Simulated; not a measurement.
**Single-point calculation of CdSe**

System: CdSe (P6₃mc, 4 atoms in the cell).
Method: DFT, PBE, PAW with the program's default frozen-core files, scalar-relativistic, no spin polarisation.

It belongs to a series of runs on one base structure; here: volume scaled by 0.88, PAW files.

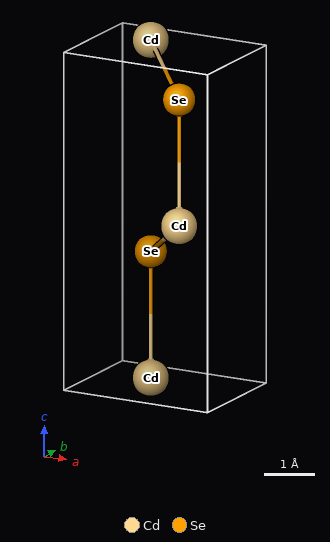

The structure (ball-and-stick view of the cell of the calculation, seen slightly off an axis).

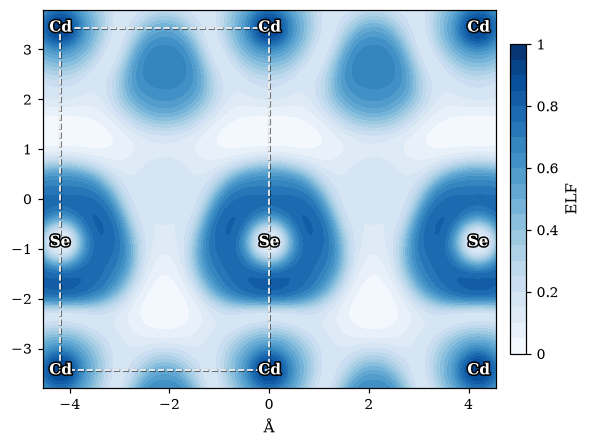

Electron localisation function on the (010) plane of the conventional cell. Cd–Se (2.57 Å): the ELF is about 0.40 at the midpoint. The strong features right at Cd lie inside the PAW spheres (semicore, d or f shells) and say nothing about bonding. In a PAW calculation such maps are meaningful between the atoms, not at the nuclei.

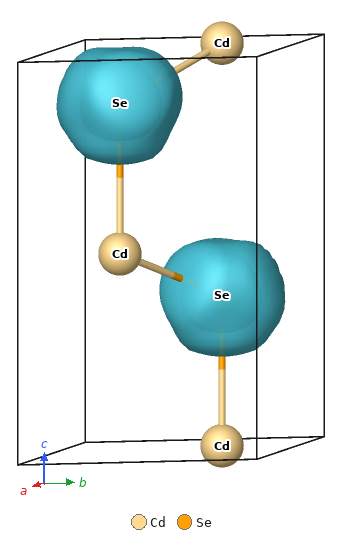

Isosurface of the ELF at 0.75 (cyan), seen at an oblique angle. Only the valence region is drawn (cores and ρ < 0.01 e/Å³ removed). Sticks mark near contacts. The outline is the cell set on symmetry axes. Along the contacts the grid gives the following. Cd–Se (2.57 Å): the ELF is about 0.40 at the midpoint.

The input and output of the run follow.

**Input**
```yaml
crystal:
  lattice:
    - [4.1941178194, 0.0, 0.0]
    - [-2.0970589097, 3.6322125781, 0.0]
    - [0.0, 0.0, 6.8757770224]
  atoms:
    - { symbol: Cd, position: [0.3333333333, 0.6666666667, 0.0008591088] }
    - { symbol: Cd, position: [0.6666666667, 0.3333333333, 0.5008591088] }
    - { symbol: Se, position: [0.3333333333, 0.6666666667, 0.3751408912] }
    - { symbol: Se, position: [0.6666666667, 0.3333333333, 0.8751408912] }
kpoints:
  mp_grid: { grid: [9, 9, 5] }
scf:
  occupations: { method: fermi_dirac, width: 0.05 }
hamiltonian:
  xc: pbe
  pseudopotentials: { kind: paw }
output:
  forces: true
  stress: true
  eigenvalues: true
  populations: true
  write_density: true
  write_potential: true
  elf: true
  volumetric_format: npy
```

Run as:
```bash
dft run input.yaml --threads 1 --pin off --max-ram 3072MiB --backend cpu --events-out ev --progress --plain --runs-dir out
```

**Log**
```
Engine: dft, x86_64-unknown-linux-gnu
Pseudopotentials: kind: paw
Pseudopotential: Cd, paw, valence charge 20, recommended cutoff 420 eV (normal), Cd.paw
Pseudopotential: Se, paw, valence charge 16, recommended cutoff 420 eV (normal), Se.paw
Functional definition: PBE
  parameter kappa = 0.804
  parameter beta = 0.06672455060314922
  exchange = pbe_x(kappa = kappa, mu = beta*pi^2/3)
  correlation = pbe_c(beta = beta)
Crystal: 4 atoms, lattice volume = 104.745 Å³
Basis set: ecut = 420 eV, 1997 PW (Γ), exchange–correlation on 60×60×96 points (8 copies of the dense FFT grid, shifted against one another)
Bands: 44, of which v1, the nominal top of the filled ones, is band 36 counted from 1 (35 counted from 0)
Symmetry: 12 space group operations
Space group: P63mc (ITA 186), of the structure as read, at distance tolerance 4.7e-5 Å
k-points: 36 of 405 (time reversal used)
Non-local potential: Cd, projectors of the file, l = 0: 3, l = 1: 2, l = 2: 2, l = 3: 1
Non-local potential: Se, projectors of the file, l = 0: 2, l = 1: 2, l = 2: 3, l = 3: 1
PAW form: soft (Blöchl's): semilocal exchange-correlation on the pseudo side does not see the compensation charge
PAW one-centre angular grid: Cd, 590 points (default); XC on 64 Gauss nodes
PAW one-centre angular grid: Se, 590 points (default); XC on 64 Gauss nodes
Initial density: superposition of atomic densities (neutral atoms: chi_scale 0, normalization atom), corrected by the library's trained network
Initial wavefunctions: pseudopotential atomic-orbital guess
Functional: x = pbe(κ = 0.804, μ = 0.2195149727645171), c = pbe(β = 0.06672455060314922)
SCF iter   1: F=—  HF=-27449.284645 eV  |F-HF|=—  |Δ(HF+E_count)|=         —  Δρ=7.97e-4  dr2=1.15e-3  ethr=1.77e-3  ⟨swp⟩=6.6  Hψ=5878  notcnv=0  defer=20
preconditioner: auto → Resta (q_TF=auto, 2.563 Å⁻¹)  ε∞=4.0  [insulator: Δε(μ)=0.804 eV  Ē_g=12.480 eV  σ=0.050 eV  W_gap=1.00  n_scr=34 (ndim 8)  ℏωp=21.8 eV  f_vac=0.181  D(μ)=0.00/eV (n_scr^D=0)  ε∞_Penn≈4.0]
SCF iter   2: F=—  HF=-27449.286035 eV  |F-HF|=—  |Δ(HF+E_count)|=   1.39e-3  Δρ=4.42e-4  dr2=3.54e-4  ethr=1.60e-6  ⟨swp⟩=2.1  Hψ=2689  notcnv=0  defer=37
SCF iter   3: F=—  HF=-27449.286059 eV  |F-HF|=—  |Δ(HF+E_count)|=   2.37e-5  Δρ=2.13e-4  dr2=3.70e-5  ethr=4.91e-7  ⟨swp⟩=2.0  Hψ=2201  notcnv=0  defer=37
SCF iter   4: F=—  HF=-27449.286013 eV  |F-HF|=—  |Δ(HF+E_count)|=   4.61e-5  Δρ=8.70e-5  dr2=8.16e-6  ethr=5.14e-8  ⟨swp⟩=2.1  Hψ=2737  notcnv=0  defer=37
SCF iter   5: F=—  HF=-27449.286021 eV  |F-HF|=—  |Δ(HF+E_count)|=   8.40e-6  Δρ=3.15e-5  dr2=1.34e-6  ethr=1.13e-8  ⟨swp⟩=2.0  Hψ=1900  notcnv=0  defer=37
SCF iter   6: F=-27449.286023 eV  HF=-27449.286023 eV  |F-HF|=6.11e-8  |Δ(HF+E_count)|=   1.95e-6  Δρ=8.91e-6  dr2=7.46e-8  ethr=1.39e-10  ⟨swp⟩=10.3  Hψ=11410  notcnv=0
SCF 1 converged in 6 iterations: F = -27449.286023 eV  dr2 = 7.46e-8
  greatest PAW one-centre occupation: 1.000 electrons in one spin orbital (limit 2), on the Cd atom at site 1 (counted from 0), in its partial waves of l = 0
SCF converged after 6 iterations
Free energy (F): -27449.286023 eV
Harris-Foulkes:  -27449.286023 eV  (|F-HF|=6.11e-8)
Internal energy: -27449.286020 eV  (E = F + TS)
E sigma→0 (E₀):  -27449.286022 eV
Entropy (-TS):   -0.000003 eV (-0.001 meV/atom)
Fermi energy:    9.007826 eV
--- Per-component energies (eV) ---
  E_band       = -1716.388820
  E_kinetic    = 1251.757413
  E_local      = -12437.076715  (includes V_loc(G=0)·N_el)
  E_nonlocal   = -1125.290499
  E_hartree    = 5938.738635
  E_xc         = -564.340530
  E_vxc        = -642.938074  (∫ρ·V_xc dr)
  E_paw        = -11988.286268  (= ΣΔE_a)
  E_vpaw       = -640.332028  (= ΣTr[D̂ρ^β])
  E_aug_tail   = -0.001040  (compensation charges beyond the density's cutoff)
  E_ewald      = -8524.787016
  E_smearing   = -0.000003  (= −TS)
  E_closure    = 0.000000  (closes the sum)
  Σ components = -27449.286023   (vs F -27449.286023, Δ=0.00e0)
--- Forces (eV/Å), atoms counted from 1 ---
  atom   1  Cd     0.00000000    -0.00000000     0.00032191
  atom   2  Cd    -0.00000000     0.00000000     0.00032191
  atom   3  Se     0.00000000    -0.00000000    -0.00030601
  atom   4  Se    -0.00000000     0.00000000    -0.00030601
  max |Σ_I F_I| component: 3.18e-5 eV/Å
--- Stress (GPa, compression-positive) ---
        7.669584       0.000000       0.000000
        0.000000       7.669584       0.000000
        0.000000       0.000000       7.662763
  P = ⅓ Tr σ = 7.6673 GPa (76.673 kbar)
--- Band table (eV; the first three rows and the last of 36) ---
  k-point 0: bands = ["-93.2325", "-93.2325", "-54.3044", "-54.3044", "-54.3044", "-54.3043", "-54.3043", "-54.3039", "-38.2550", "-38.2548", "-38.2529", "-38.2529", "-38.2528", "-38.2528", "-38.2485", "-38.2485", "-38.2484", "-38.2484", "-4.4711", "-4.0268", "0.3648", "0.3797", "0.3797", "0.4634", "0.4634", "0.7831", "0.7831", "0.8590", "0.8590", "1.1723", "3.7213", "7.7013", "7.7013", "8.4857", "8.5674", "8.5674", "9.3788", "10.8778", "14.4463", "14.4463", "14.6714", "15.6733", "15.6733", "16.4809"]
  k-point 1: bands = ["-93.2325", "-93.2325", "-54.3044", "-54.3044", "-54.3043", "-54.3043", "-54.3043", "-54.3039", "-38.2550", "-38.2549", "-38.2529", "-38.2529", "-38.2528", "-38.2528", "-38.2485", "-38.2485", "-38.2484", "-38.2484", "-4.4286", "-4.0686", "0.3857", "0.3857", "0.3922", "0.4533", "0.4533", "0.7920", "0.7920", "0.8536", "0.8536", "0.9952", "4.1375", "7.5654", "7.7770", "7.7770", "8.4765", "8.4765", "10.2005", "10.9421", "14.3699", "14.5036", "14.5036", "15.4654", "15.4654", "15.9701"]
  k-point 2: bands = ["-93.2325", "-93.2325", "-54.3044", "-54.3044", "-54.3044", "-54.3044", "-54.3042", "-54.3040", "-38.2549", "-38.2549", "-38.2529", "-38.2529", "-38.2529", "-38.2529", "-38.2484", "-38.2484", "-38.2484", "-38.2484", "-4.3171", "-4.1792", "0.4033", "0.4033", "0.4290", "0.4290", "0.4923", "0.6993", "0.8138", "0.8138", "0.8373", "0.8373", "5.1085", "6.3100", "7.9814", "7.9814", "8.2479", "8.2479", "10.9559", "11.0726", "14.2373", "14.7026", "14.7026", "14.9496", "15.0547", "15.0547"]
  k-point 35: bands = ["-93.2325", "-93.2325", "-54.3047", "-54.3047", "-54.3046", "-54.3046", "-54.3041", "-54.3041", "-38.2549", "-38.2549", "-38.2530", "-38.2530", "-38.2529", "-38.2529", "-38.2484", "-38.2484", "-38.2484", "-38.2484", "-3.9183", "-3.9183", "0.5255", "0.5565", "0.5565", "0.6023", "0.7816", "0.7816", "0.7912", "0.8002", "1.3358", "1.3358", "4.1196", "4.1196", "5.5837", "6.0471", "7.1741", "7.1741", "12.5260", "12.5260", "13.7959", "14.8432", "15.0530", "15.0530", "17.5164", "17.5678"]
--- Löwdin populations: 4 sites ---
  site symbol       q [e]
     0     Cd     18.7439
     1     Cd     18.7439
     2     Se     17.0565
     3     Se     17.0565
  spilling = 0.005545 (of n_electrons = 72.000000)
```

**File populations.tsv**
```
# site	symbol	l	j	q
# orbitals = lowdin
# n_electrons = 72.000000
# spilling = 0.005545
0	Cd	0_4S	-	1.995815
0	Cd	0_5S	-	0.771435
0	Cd	1_4P	-	5.998976
0	Cd	2_4D	-	9.977669
1	Cd	0_4S	-	1.995815
1	Cd	0_5S	-	0.771435
1	Cd	1_4P	-	5.998976
1	Cd	2_4D	-	9.977669
2	Se	0_4S	-	1.890098
2	Se	1_4P	-	5.166489
2	Se	2_3D	-	9.999887
3	Se	0_4S	-	1.890098
3	Se	1_4P	-	5.166489
3	Se	2_3D	-	9.999887
```

**Key numbers**

| quantity | value |
| --- | --- |
| outcome | converged |
| space group (tolerance 0.01 Å) | P6₃mc (186) |
| electrons treated | 72 |
| free energy | −27449.2860 eV |
| Fermi energy | 9.008 eV |
| pressure | 7.67 GPa |
| largest force (length of the vector) | under 0.001 eV/Å |
| hardware | 1 thread of Intel Xeon (Granite Rapids), 64 GiB of memory available, shared host |
| wall time | 8 s |
| peak memory | 0.44 GiB |

**Remarks**

The cell is under a pressure of 7.7 GPa at this level, so it is not at its equilibrium volume.
